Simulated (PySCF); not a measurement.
Run report: Hf⁻, atomic calculation

Hf⁻, configuration 1s2 2s2 2p6 3s2 3p6 3d10 4s2 4p6 4d10 4f14 5s2 5p6 5d3 6s2, multiplicity 4. Computed at this level: unrestricted LDA, aug-cc-pVDZ-PP with ECP60, scalar-relativistic core potential (PySCF).

## The input
```python
from pyscf import gto, scf, dft, mp, cc
mol = gto.M(atom="Hf 0 0 0", charge=-1, spin=3, symmetry="D2h",
            basis="aug-cc-pVDZ-PP",
            ecp="aug-cc-pVDZ-PP")
mf = dft.UKS(mol, xc="LDA,VWN")
mf.irrep_nelec = {'Ag': (2, 2), 'B1g': (1, 0), 'B2g': (1, 0), 'B3g': (1, 0), 'B1u': (1, 1), 'B2u': (1, 1), 'B3u': (1, 1)}
mf.kernel()
```

The script is an equivalent of what the driver set up; the driver started from orbitals of its own, so the log can be shorter than this script's would be, and it computed the properties (radii, ⟨L²⟩, response) afterwards. It held the occupations shell by shell, which the script's counts by irreducible representation don't always enforce.

## Output (extracts)
```
damping factor = 0
level_shift factor = 0
DIIS = <class 'pyscf.scf.diis.CDIIS'>
diis_start_cycle = 1
diis_space = 10
diis_damp = 0
SCF conv_tol = 1e-09
SCF conv_tol_grad = None
number electrons alpha = 8  beta = 5
XC functionals = LDA,VWN
    P. A. M. Dirac.,  Math. Proc. Cambridge Philos. Soc. 26, 376 (1930)
    F. Bloch.,  Z. Phys. 57, 545 (1929)
    S. H. Vosko, L. Wilk, and M. Nusair.,  Can. J. Phys. 58, 1200 (1980)
cycle= 1 E= -48.3145251430054  delta_E= -0.0225  |g|= 0.0229  |ddm|= 1.03
cycle= 2 E= -48.3153245079048  delta_E= -0.000799  |g|= 0.00668  |ddm|= 0.272
cycle= 3 E= -48.3153462380654  delta_E= -2.17e-05  |g|= 0.00382  |ddm|= 0.0776
cycle= 4 E= -48.3152839322366  delta_E= 6.23e-05  |g|= 0.00719  |ddm|= 0.0333
cycle= 5 E= -48.3153641333891  delta_E= -8.02e-05  |g|= 7.9e-05  |ddm|= 0.024
cycle= 6 E= -48.315364140386  delta_E= -7e-09  |g|= 5.5e-06  |ddm|= 0.00025
cycle= 7 E= -48.3153641404384  delta_E= -5.23e-11  |g|= 1.46e-07  |ddm|= 1.85e-05
converged SCF energy = -48.3153641404384  <S^2> = 3.7631785  2S+1 = 4.0065839
```

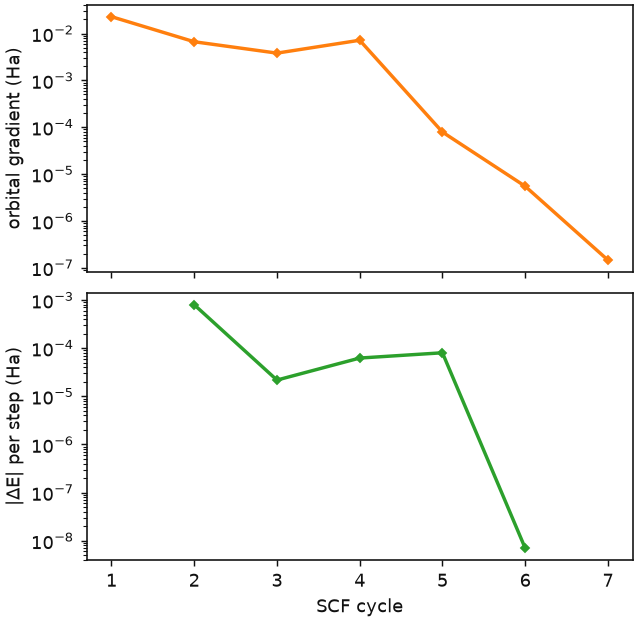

**Figure 1.** Convergence: orbital gradient and change of the energy from step to step (the smallest changes aren't drawn) against the SCF cycle. The residual falls almost steadily, with no more than small rises or pauses. It goes from 0.023 to 1.5×10⁻⁷ in 7 steps.

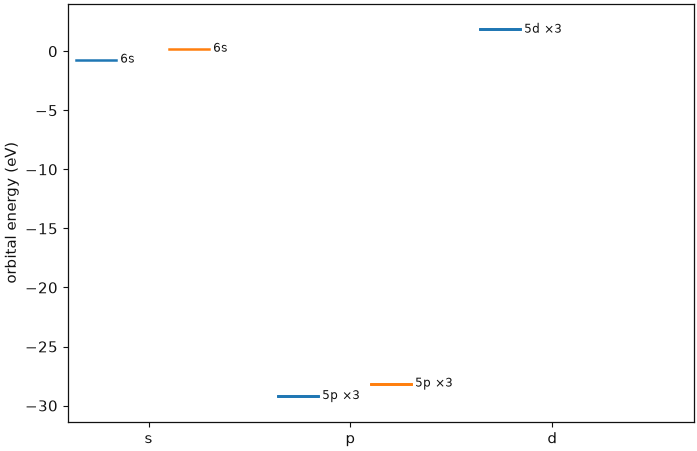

**Figure 2.** Orbital energies of the mean field, from the top down to −29.2 eV, by angular momentum, α spin at the left of each column and β at the right; ×n counts the orbitals under one label. The highest filled orbital is 5d α at 1.87 eV, the lowest empty one p α at 1.88 eV. A filled level above zero isn't a property of the atom (see the remarks).

## Key numbers

| quantity | value |
| --- | --- |
| outcome | converged; a filled orbital lies above zero |
| total energy (valence electrons, under a core potential) | −48.315364 hartree |
| ⟨S²⟩ | 3.763 |
| ⟨L²⟩ | 12.00 |
| SCF iterations | 7 |
| hardware | 1 CPU thread, shared host |

## Remarks

The highest filled orbital (5d, 1.87 eV) lies above zero. That is common for anions, where the functional's self-interaction leaves the outer electrons unbound; only the finite basis holds them, so such levels depend on it.
